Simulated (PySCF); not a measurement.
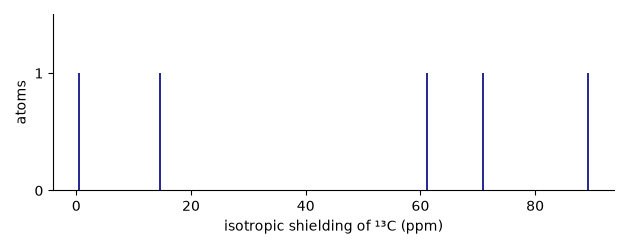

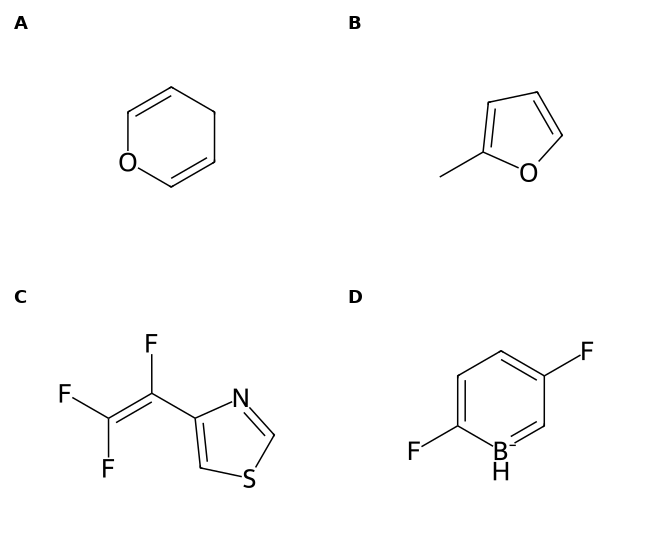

The sticks are computed shieldings of one of the molecules, for one fixed geometry (PBE0-D3(BJ)/def2-SVP) with near-equal lines merged to their mean. Low shielding means a high chemical shift. Method: GIAO PBE0/pcSseg-1 NMR shielding, non-relativistic, IEF-PCM chloroform (PySCF 2.14.0).

**Match the spectrum to a structure.**

D, `Fc1[bH-]cc(F)cc1`. Its 5 C atoms give lines at 0.4, 14.6, 61.1, 70.8, 89.2 ppm.

Run times: 4 timed runs behind this (PBE0/pcSseg-1 NMR shielding; inputs of 12 atoms) took 15 to 48 s of wall time each, on one thread (processor not recorded).
